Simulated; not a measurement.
# λ, α²F and ρ(T) of AlPtW in the AlB2 type, part 2 of 3

How good a conductor is AlPtW in the AlB2 type when only phonons scatter, and how much computing does the answer need?

DFT PBE, scalar-relativistic, plane waves, PAW; PAW set soft_1.

So far. Step 2 (Rough relaxation): The largest force is now zero by symmetry and the largest stress component 0.17 GPa. Step 3 (Relaxing cell and atoms): The largest force is now zero by symmetry and the largest stress component 0.027 GPa. The relaxed cell has a = 4.378, c = 2.767 Å (conventional setting).

The structure was built from a prototype and need not be the compound's stable phase.

### 4. Relaxing tightly for phonons

No force is left; the cell is relaxed once more with another smearing and tight thresholds.

input.yaml

```yaml
crystal:
  lattice:
    - [4.3782213302, -3.3824e-06, 0.0]
    - [-2.1891077359, 3.7916525866, 0.0]
    - [0.0, 0.0, 2.7669844792]
  atoms:
    - { symbol: W, position: [0.0, 0.0, 0.0] }
    - { symbol: Al, position: [0.3333333333, 0.6666666667, 0.5] }
    - { symbol: Pt, position: [0.6666666667, 0.3333333333, 0.5] }
kpoints:
  mp_grid: { grid: [9, 9, 9] }
hamiltonian:
  xc: pbe
  pseudopotentials: { kind: paw, paw: { folder: soft_1 } }
scf:
  occupations: { method: methfessel_paxton, width: 0.2 }
output:
  forces: true
  stress: true
  eigenvalues: true
relax:
  adjacent_minimum: "off"
  f_tol: 0.001
  max_steps: 60
  cell: { stress_tol: 0.01 }
```

On the command line:

```console
$ dft run input.yaml --threads 4 --pin off --max-ram 12288MiB --backend cpu --events-out ev --progress --plain --runs-dir out
```

Numbers of over 12 decimals in the logs are rounded to 6 here.

The program printed:

```text
[the first part of the log is left out]
  E_vxc        = -532.950397  (∫ρ·V_xc dr)
  E_paw        = -18530.899092  (= ΣΔE_a)
  E_vpaw       = -483.166190  (= ΣTr[D̂ρ^β])
  E_aug_tail   = 0.001266  (compensation charges beyond the density's cutoff)
  E_ewald      = -3910.086338
  E_smearing   = 0.004432  (= −TS)
  E_closure    = -0.000000  (closes the sum)
  Σ components = -23448.756985   (vs F -23448.756985, Δ=0.00e0)
[...]
--- Stress (GPa, compression-positive) ---
        0.000113       0.000000      -0.000000
        0.000000       0.000113       0.000000
       -0.000000       0.000000      -0.000292
  P = ⅓ Tr σ = -0.0000 GPa (-0.000 kbar)
--- Band table (eV; the first three rows and the last of 60) ---
[...]
--- Relaxed structure (5 steps of the walk, 4 accepted, 1 SCFs on fresh bases) ---
[...]
cell:  # Å, volume = 45.8954 Å³
    - [4.380530, -3.3841576581795177e-6, -1.1029004696866072e-19]
    - [-2.190262, 3.793652, 0]
    - [0, 0, 2.761759]
  atoms:
    - { symbol: W, position: [0, 0, 0] }
    - { symbol: Al, position: [0.333333, 0.666667, 0.500000] }
    - { symbol: Pt, position: [0.666667, 0.333333, 0.500000] }
```

Run time: 5.3 s. Hardware: 4 threads of AMD EPYC 9R14 (Zen 4), shared host; peak memory 0.58 GiB; 19 s of CPU time.

Step by step:

| step | energy less that of the first step (eV) | largest force component (eV/Å) | pressure (GPa) | volume (Å³) |
| --- | --- | --- | --- | --- |
| 1 | 0.0000 | 0.0000 | -0.19 | 45.93 |
| 2 | 0.0000 | 0.0000 | 0.46 | 45.80 |
| 3 | -0.0002 | 0.0000 | -0.12 | 45.92 |
| 4 | -0.0002 | 0.0000 | 0.06 | 45.88 |
| 5 | -0.0002 | 0.0000 | 0.00 | 45.90 |
| 6 | -0.0002 | 0.0000 | 0.00 | 45.90 |

The log counts 1 steps on a newly chosen plane-wave basis, not all of them marked here; energy and pressure can jump at such steps. Relaxation step 2 was tried and not accepted.

| conventional cell, symmetrised | before | after | change |
| --- | --- | --- | --- |
| a (Å) | 4.378 | 4.381 | +0.1 % |
| b (Å) | 4.378 | 4.381 | +0.1 % |
| c (Å) | 2.767 | 2.762 | -0.2 % |
| volume (Å³/atom) | 15.31 | 15.30 | -0.1 % |

The relaxed structure:

```
W Al Pt
1.0
     4.38053    0.00000    0.00000
    -2.19026    3.79365    0.00000
     0.00000    0.00000    2.76176
W Al Pt
1 1 1
Direct
  0.00000 0.00000 0.00000
  0.33333 0.66667 0.50000
  0.66667 0.33333 0.50000
```

This step gave:

* pressure: -2.21e-5 GPa
* volume per atom: 15.30 Å³/atom

The largest force is now zero by symmetry and the largest stress component 2.9e-4 GPa, small enough for phonons.

### 5. Phonons by linear response: q 2×2×2, k 4×4×6

Couplings are defined for a stable lattice alone, so phonons come first.

input.yaml

```yaml
crystal:
  lattice:
    - [4.3805296087, -3.3842e-06, 0.0]
    - [-2.1902618736, 3.7936516153, 0.0]
    - [0.0, 0.0, 2.7617587547]
  atoms:
    - { symbol: W, position: [0.0, 0.0, 0.0] }
    - { symbol: Al, position: [0.3333333333, 0.6666666667, 0.5] }
    - { symbol: Pt, position: [0.6666666667, 0.3333333333, 0.5] }
kpoints:
  mp_grid: { grid: [4, 4, 6] }
hamiltonian:
  xc: pbe
  pseudopotentials: { kind: paw, paw: { folder: soft_1 } }
scf:
  occupations: { method: methfessel_paxton, width: 0.2 }
output:
  eigenvalues: true
phonons:
  method: dfpt
  qmesh: [2, 2, 2]
  temperatures: { t_max: 1000, t_step: 50 }
  qpath:
    path:
      - [[0.0, 0.0, 0.0], [0.5, 0.0, 0.0], [0.33333333, 0.33333333, 0.0], [0.0, 0.0, 0.0], [0.0, 0.0, 0.5], [0.5, 0.0, 0.5], [0.33333333, 0.33333333, 0.5], [0.0, 0.0, 0.5]]
      - [[0.5, 0.0, 0.5], [0.5, 0.0, 0.0]]
      - [[0.33333333, 0.33333333, 0.5], [0.33333333, 0.33333333, 0.0]]
    npoints: 10
```

The program printed:

```text
[...]
Crystal: 3 atoms, lattice volume = 45.895 Å³
Basis set: ecut = 420 eV, 915 PW (Γ), exchange–correlation on 60×60×40 points (8 copies of the dense FFT grid, shifted against one another)
Bands: 22, of which v1, the nominal top of the filled ones, is band 18 counted from 1 (17 counted from 0)
Symmetry: 12 space group operations
k-points: 16 of 96 (time reversal used)
[...]
SCF iter   1: F=—  HF=-23450.568714 eV  |F-HF|=—  |Δ(HF+E_count)|=         —  Δρ=1.12e-1  dr2=9.12e0  ethr=3.10e-3  ⟨swp⟩=4.3  Hψ=1322  notcnv=0
[...]
SCF iter  10: F=-23448.797677 eV  HF=-23448.797677 eV  |F-HF|=3.64e-12  |Δ(HF+E_count)|=  7.28e-12  S|Δr|=    0.00e0  Δρ=3.96e-8  dr2=6.65e-13  ethr=1.00e-12  ⟨swp⟩=5.8  Hψ=1412  notcnv=0
SCF 1 converged in 10 iterations: F = -23448.797677 eV  dr2 = 6.65e-13
[...]
phonons: the bands overlap, so this run is a metal and interpolates without the dipole-dipole term. If the crystal is really an insulator or semiconductor, its LO-TO splitting is missing
NSCF: frozen V_eff on 16 k-points
[...]
DFPT response loops at q = (0, 0, 0) (fractional): preconditioner auto → Kerker (q_TF=auto, 2.608 Å⁻¹) (partly filled bands, converged f_vac=0.000); β = 1.00, the filter's whole step (`scf.mixing.beta` (0.50) is not read by the response loops under this deck's `scf.mixing.preconditioner`; to damp them name `kerker` or `kerker_dos`, under which they read `scf.mixing.beta`, and type it under 1.00, their step now; both keys bind the ground state too); Broyden in place of MSR1
[...]
SCF converged after 10 iterations
Stability not checked: this state was not tested for a lower state beside it, because cold or Methfessel-Paxton smearing, or corrected tetrahedra, fill the levels in a way that the test cannot read (fill_not_monotonic; see scf.lower_state_search)
Free energy (F): -23448.797677 eV
[...]
Internal energy: -23448.806902 eV  (E = F + TS)
E sigma→0 (E₀):  -23448.799983 eV
Entropy (-TS):   0.009225 eV (3.075 meV/atom)
Fermi energy:    18.636842 eV
[...]
--- Band table (eV; the first three rows and the last of 16) ---
  k-point 0: bands = [... 14 lower, 15.8227, 15.8280, 15.8280, 20.3694, 20.6514, 20.6514, 22.2339, 22.2339]
  k-point 1: bands = [... 14 lower, 16.3397, 16.9653, 16.9653, 19.4714, 19.4714, 20.5966, 23.6104, 23.8181]
  k-point 2: bands = [... 14 lower, 17.7212, 17.7212, 18.2920, 18.9763, 18.9763, 21.4491, 22.4235, 24.1044]
  k-point 15: bands = [... 14 lower, 16.2943, 16.7590, 17.2688, 18.7106, 19.1279, 21.1662, 22.4549, 22.8506]
--- Phonons (Γ-DFPT): 6 representative perturbations + reference (Σ response iterations 18) ---
  ASR residual: 4.204e-5 → 0.000e0 eV/Å²; symmetrization residual: 4.887e-6 eV/Å²
  ASR residual per site (eV/Å²): 2.29e-5 9.03e-6 4.20e-5
  Γ frequencies (cm⁻¹): 0.00 0.00 0.00 96.83 142.29 142.29 168.49 353.43 353.43
--- Phonons (arbitrary-q DFPT): 4 irreducible q on the 2×2×2 mesh ---
  q = [0.0000, 0.0000, 0.0000] (star 1, of the zone-centre solve; hermiticity 8.00e-7, symmetrization 7.04e-8): -0.00 0.00 0.00 96.83 142.29 142.29 168.49 353.43 353.43
  q = [0.0000, 0.0000, -0.5000] (star 1, 6 solved perturbations in 168 linear systems a pass and spin channel, the states on 40 of 96 k-point pairs; hermiticity 4.43e-7, symmetrization 7.91e-8): 105.76 105.76 139.08 139.08 146.51 179.75 305.80 344.78 344.78
[...]
sum rule: each row above includes the acoustic sum rule's correction from the zone centre's row sums; it moved no ω² by more than (0.30 cm⁻¹)²
  mesh force constants: q→R imaginary residual 1.32e-17; ASR residual 4.204e-5 → 0.000e0 eV/Å²; symmetrization residual 1.243e-14 eV/Å²
  interpolated dispersion: 93 rows × 9 modes
  density of states and harmonic sums: on the 16×16×22 q-mesh, interpolated from the force constants of a 2×2×2 supercell (no non-analytic term)
  largest difference from the sums on the solved wave vectors: F 7.18e-2 eV, S 1.04e-4 and C_V 3.23e-5 eV/K
  zero-point energy: 0.100416 eV/cell   skipped modes (ω ≤ 0): 3   left out of the sums: 5.92e-5 of the cell's modes: C_V's classical limit lies that fraction below 3 k_B per atom; for a crystal, a wire or a layer, F and S can be off by more, and a phonons.interpolated_qmesh denser along its periods is the remedy for the sampling
```

Run time: 20 s. Hardware: 4 threads; peak memory 0.64 GiB.

The column dr2 measures how far the density is from self-consistency, as an energy; F and HF (Harris–Foulkes) agree once it is small.

Numbers from this step:

```yaml
zero_point_energy: 0.1004 eV/cell
share_of_imaginary_modes_in_the_plain_interpolation_between_solved_wavevectors: 0
highest_frequency_solved_or_plainly_interpolated: 353.4 cm⁻¹
debye_temperature_second_moment: 383 K
```

Solved on the 2×2×2 mesh alone; all other wavevectors are interpolated. Phonon branches along the path, in cm⁻¹:

| point | branch 1 | branch 2 | branch 3 | branch 4 | branch 5 | branch 6 | branch 7 | branch 8 | branch 9 |
| --- | --- | --- | --- | --- | --- | --- | --- | --- | --- |
| Γ | 0 | 0 | 0 | 97 | 142 | 142 | 168 | 353 | 353 |
| M | 62 | 68 | 99 | 110 | 110 | 134 | 158 | 345 | 348 |
| K | 70 | 82 | 92 | 93 | 105 | 150 | 156 | 340 | 351 |
| Γ | 0 | 0 | 0 | 97 | 142 | 142 | 168 | 353 | 353 |
| A | 106 | 106 | 139 | 139 | 146 | 180 | 306 | 345 | 345 |
| L | 101 | 108 | 124 | 145 | 148 | 177 | 297 | 343 | 345 |
| H | 95 | 129 | 133 | 136 | 137 | 175 | 296 | 336 | 350 |
| A | 106 | 106 | 139 | 139 | 146 | 180 | 306 | 345 | 345 |
| jump to L | 101 | 108 | 124 | 145 | 148 | 177 | 297 | 343 | 345 |
| M | 62 | 68 | 99 | 110 | 110 | 134 | 158 | 345 | 348 |
| jump to H | 95 | 129 | 133 | 136 | 137 | 175 | 296 | 336 | 350 |
| K | 70 | 82 | 92 | 93 | 105 | 150 | 156 | 340 | 351 |

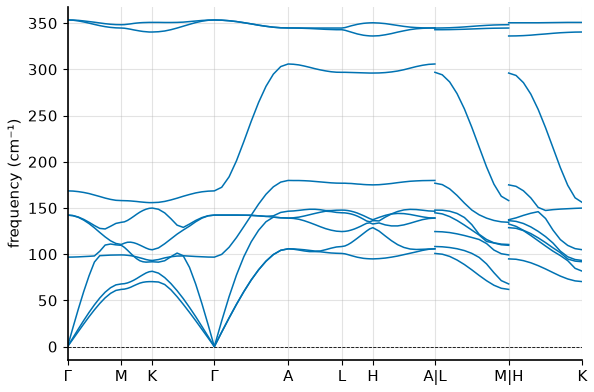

Phonon branches along the path.

Lowest modes at the softest wavevector of the mesh. The modes at q = (0.500, 0.500, 0.000) (shares of kinetic energy by element, %):

| mode | frequency (cm⁻¹) | W % | Al % | Pt % |
| --- | --- | --- | --- | --- |
| 1 | 61.9 | 37 | 2 | 61 |
| 2 | 67.8 | 34 | 2 | 64 |
| 3 | 99.2 | 62 | 3 | 36 |
| 4 | 109.6 | 28 | 3 | 69 |
| 5 | 110.5 | 61 | 8 | 31 |
| 6 | 134.5 | 71 | 0 | 29 |

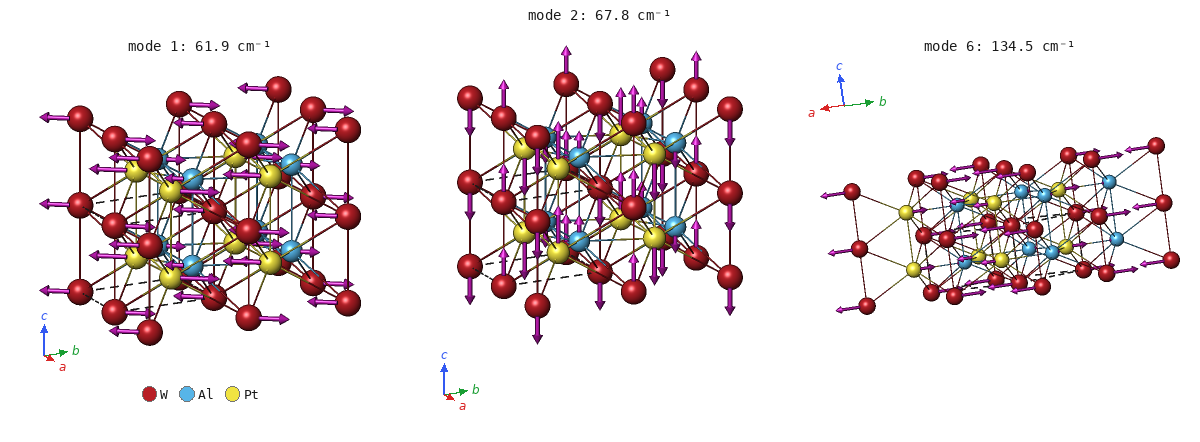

Displacement patterns of modes 1, 2 and 6 at q = (0.500, 0.500, 0.000); arrows are exaggerated. 2×2×2 cells are drawn. Some periodic images of atoms are drawn too.

Among the solved wavevectors the lowest mode, translations apart, is 61.9 cm⁻¹, so these are real on this k mesh.

### 6. Resistivity: q 2×2×2, k 4×4×6, scattering 8×8×12

A first run on coarse meshes.

input.yaml: that of step 5 with these lines changed.

```diff
@@ -28 +28,6 @@
     npoints: 10
+  electrical_resistivity:
+    mesh: [8, 8, 12]
+    temperatures: [20.0, 50.0, 77.0, 100.0, 150.0, 200.0, 300.0, 400.0, 600.0, 800.0]
+  superconductivity: { mesh: [8, 8, 12], eliashberg_equations: false }
+  electron_occupations: "off"
```

The program printed:

```text
[...]
Crystal: 3 atoms, lattice volume = 45.895 Å³
Basis set: ecut = 420 eV, 915 PW (Γ), exchange–correlation on 60×60×40 points (8 copies of the dense FFT grid, shifted against one another)
Bands: 22, of which v1, the nominal top of the filled ones, is band 18 counted from 1 (17 counted from 0)
Symmetry: 12 space group operations
k-points: 16 of 96 (time reversal used)
[...]
SCF iter   1: F=—  HF=-23450.568714 eV  |F-HF|=—  |Δ(HF+E_count)|=         —  Δρ=1.12e-1  dr2=9.12e0  ethr=3.10e-3  ⟨swp⟩=4.3  Hψ=1322  notcnv=0
[...]
SCF iter  10: F=-23448.797677 eV  HF=-23448.797677 eV  |F-HF|=3.64e-12  |Δ(HF+E_count)|=  7.28e-12  S|Δr|=    0.00e0  Δρ=3.96e-8  dr2=6.65e-13  ethr=1.00e-12  ⟨swp⟩=5.8  Hψ=1412  notcnv=0
SCF 1 converged in 10 iterations: F = -23448.797677 eV  dr2 = 6.65e-13
[...]
SCF iter   1: F=—  HF=-23450.568714 eV  |F-HF|=—  |Δ(HF+E_count)|=         —  Δρ=1.12e-1  dr2=9.12e0  ethr=3.10e-3  ⟨swp⟩=4.3  Hψ=1322  notcnv=0
[...]
SCF iter  10: F=-23448.797677 eV  HF=-23448.797677 eV  |F-HF|=7.28e-12  |Δ(HF+E_count)|=  7.28e-12  S|Δr|=    0.00e0  Δρ=3.93e-8  dr2=6.61e-13  ethr=1.00e-12  ⟨swp⟩=2.0  Hψ=694  notcnv=0
SCF 2 converged in 10 iterations: F = -23448.797677 eV  dr2 = 6.61e-13
[...]
SCF converged after 10 iterations
[...]
Free energy (F): -23448.797677 eV
[...]
Internal energy: -23448.806902 eV  (E = F + TS)
E sigma→0 (E₀):  -23448.799983 eV
Entropy (-TS):   0.009225 eV (3.075 meV/atom)
Fermi energy:    18.636842 eV
[...]
--- Band table (eV; the first three rows and the last of 16) ---
  k-point 0: bands = [... 14 lower, 15.8227, 15.8280, 15.8280, 20.3694, 20.6514, 20.6514, 22.2339, 22.2339]
  k-point 1: bands = [... 14 lower, 16.3397, 16.9653, 16.9653, 19.4714, 19.4714, 20.5966, 23.6104, 23.8181]
  k-point 2: bands = [... 14 lower, 17.7212, 17.7212, 18.2920, 18.9763, 18.9763, 21.4491, 22.4235, 24.1044]
  k-point 15: bands = [... 14 lower, 16.2943, 16.7590, 17.2688, 18.7106, 19.1279, 21.1662, 22.4549, 22.8506]
[...]
ASR residual: 4.450e-5 → 0.000e0 eV/Å²; symmetrization residual: 2.347e-7 eV/Å²
  ASR residual per site (eV/Å²): 1.06e-5 8.57e-6 4.45e-5
  Γ frequencies (cm⁻¹): 0.00 0.00 0.00 96.83 142.29 142.29 168.49 353.43 353.43
--- Phonons (arbitrary-q DFPT): 4 irreducible q on the 2×2×2 mesh ---
[...]
interpolated dispersion: 93 rows × 9 modes
[...]
--- Electrical resistivity: potentials and phonons of a 2×2×2 supercell ---
  scattering by harmonic phonons alone, with no dipole-dipole term; scattering by other electrons, impurities, surfaces and spin disorder is left out, and so is spin–orbit coupling
  the resistivity is that of a variational response, whose dependence on the energy is improved iteratively
  at the Fermi level of each mesh (of a tensor a third of its trace):
           mesh   spin    states/(eV spin)  plasma energy (eV)         λ      λ_tr    ħω_log (meV)
         8×8×12                     1.2177              4.8603    0.4838    0.5399          14.463
          4×4×6                     1.0987              3.9291    0.4240    0.4547          14.309
  resistivity on the deck's mesh, µΩ·cm:
     T (K)       trace/3  mesh converged            xx            yy            zz    lowest order   relaxation time
     20.00     5.1566e-2              no     5.6799e-2     5.6799e-2     4.1101e-2       9.6982e-2         5.5733e-2
     50.00      1.6147e0              no      1.7728e0      1.7728e0      1.2985e0        1.9925e0          1.6113e0
     77.00      4.2899e0              no      4.6557e0      4.6557e0      3.5584e0        4.7450e0          4.2940e0
    100.00      6.7519e0              no      7.3007e0      7.3007e0      5.6543e0        7.2347e0          6.7764e0
    150.00      1.2085e1              no      1.3042e1      1.3042e1      1.0170e1        1.2678e1          1.2157e1
    200.00      1.7289e1              no      1.8634e1      1.8634e1      1.4599e1        1.8069e1          1.7404e1
    300.00      2.7378e1              no      2.9336e1      2.9336e1      2.3461e1        2.8737e1          2.7575e1
    400.00      3.7117e1              no      3.9425e1      3.9425e1      3.2501e1        3.9338e1          3.7395e1
    600.00      5.5939e1              no      5.8267e1      5.8267e1      5.1283e1        6.0612e1          5.6381e1
    800.00      7.4386e1              no      7.6122e1      7.6122e1      7.0915e1        8.2229e1          7.4973e1
  mean free path at 20 K (of a tensor a third of its trace): 2826 nm by what each carries, 1909 by the Fermi surface alone
  Hall coefficient in a weak field at 20 K (a third of the trace): 9.831e-11 m³/C (how far it moves between the two finest meshes is not known); by each state's relaxation time: 1.124e-10 m³/C; by a constant relaxation time: 3.725e-11 m³/C
[...]
the resistivity times a path that all electrons share, by the Fermi surface of the deck's mesh alone (a third of the trace): 9.840e-16 Ω·m²
  not converged in the mesh (λ; λ_tr; the resistivity at 20 K by 43.75 %; the resistivity at 50 K by 55.07 %; the resistivity at 77 K by 55.31 %; the resistivity at 100 K by 54.86 %; the resistivity at 150 K by 54.44 %; the resistivity at 200 K by 53.84 %; the resistivity at 300 K by 53.76 %; the resistivity at 400 K by 51.98 %; the resistivity at 600 K by 47.86 %; the resistivity at 800 K by 44.21 %): between neighb [...]
  vibrations of 8 cells: unjudged by the run; compare a larger repeat
  the changes of the potential over all sites missed a rigid shift's by 0.00 % (the site terms' by 0.02 %)
  between the force constants' wavevectors the phonons are obtained by Fourier interpolation alone: phonons.electron_occupations is off
--- Superconductivity: potentials and phonons of a 2×2×2 supercell ---
  pairing by harmonic phonons, in the closed forms alone; spin fluctuations are left out, and so is spin–orbit coupling
           mesh         λ    ħω_log (meV)  μ* declared at (meV)
         8×8×12    0.4838          14.463               17.759
          4×4×6    0.4240          14.309               17.778
  λ by the species' shares of the modes' patterns: W 0.2148, Al 0.0531, Pt 0.2159
  transition temperature on the deck's mesh (K), isotropic and anisotropic, restricted to the Fermi surface (FSR) and over the full bandwidth (FBW), and the last with the density of states resolved in a narrower window:
        μ*   McMillan   Allen–Dynes      iso. FSR      iso. FBW    aniso. FSR    aniso. FBW  narrow window
      0.08      2.406         2.463             -             -             -             -              -
      0.10      1.785         1.823             -             -             -             -              -
      0.12      1.263         1.288             -             -             -             -              -
      0.13      1.040         1.059             -             -             -             -              -
      0.14      0.842         0.857             -             -             -             -              -
      0.16      0.520         0.529             -             -             -             -              -
      0.20      0.142         0.144             -             -             -             -              -
  not judged without the Eliashberg equations: between neighbouring meshes, the two finest first, λ moves by 12.36 %
  vibrations of 8 cells: unjudged by the run; compare a larger repeat
[...]
```

Elapsed: 43 s, on 4 threads; peak memory 0.83 GiB; 2.6 min of CPU time.

Numbers from this step:

- resistivity at 300 K: 27.38 μΩ cm, mean of the axes
- coupling constant λ: 0.4838
- density of states at the Fermi level: 1.218 states/eV a spin and cell
- log mean phonon energy ħω_log: 14.46 meV
- transport coupling constant λ_tr: 0.5502, 0.5502, 0.5192 (xx, yy, zz)
- Drude plasma energy: 4.701, 4.701, 5.165 eV (xx, yy, zz)
- resistivity times mean free path: 10.82, 10.82, 7.869 × 10⁻¹⁶ Ω m² (xx, yy, zz)
- second-moment phonon energy ħω₂: 17.76 meV

The Eliashberg function α²F has structure finer than the step of the table below, so its rows give means over 2.5 meV, whole bins alone (the curve runs from 0.171 to 43.6 meV). Peaks (meV: height): α²F 12.50: 0.330, 17.63: 0.616, 36.46: 0.0898, 43.31: 0.363; α²F tr 17.63: 0.654, 36.46: 0.0893, 42.62: 0.402, 43.31: 0.400.

The Eliashberg function α²F by phonon energy; means over each step:

| phonon energy (meV) | α²F | α²F tr |
| --- | --- | --- |
| 2.5 | 0.00116 | 6.6e-4 |
| 5.0 | 0.0111 | 0.00941 |
| 7.5 | 0.0625 | 0.0696 |
| 10.0 | 0.0985 | 0.125 |
| 12.5 | 0.268 | 0.279 |
| 15.0 | 0.260 | 0.327 |
| 17.5 | 0.431 | 0.476 |
| 20.0 | 0.0705 | 0.0641 |
| 22.5 | 0.0345 | 0.0244 |
| 25.0 | 0.00796 | 0.00992 |
| 27.5 | 0.00857 | 0.0123 |
| 30.0 | 0.0111 | 0.0170 |
| 32.5 | 0.0152 | 0.0222 |
| 35.0 | 0.0334 | 0.0379 |
| 37.5 | 0.0292 | 0.0279 |
| 40.0 | 0 | 0 |

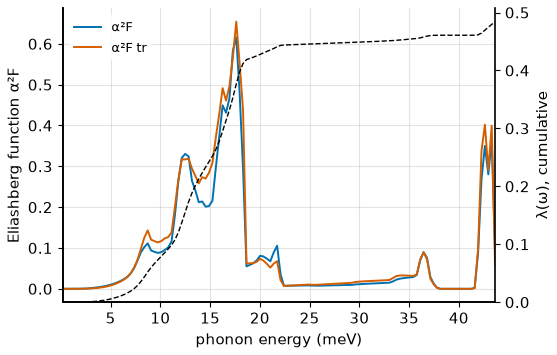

Eliashberg function α²F, plotted against phonon energy. The dashed line is the running λ.

By its own test the run is not converged in the mesh. λ = 0.484 and 27.4 μΩ cm at 300 K. The run's own test puts 54 % between its two finest meshes on the component of the resistivity at 300 K that moves most, so it is not converged. By the run's own test λ moves by 12 % between its two finest scattering meshes.

(Continued in part 3 of 3.)

[Logs are printed without paths, hosts, clocks, repeated set-up lines and the standing remarks that a program may print on its own settings, such as how far it seeks lower states.]

[Hosts, paths, dates, database ids (printed as entryN), source tags and the programs' standing remarks are cut or masked in the printed files.]
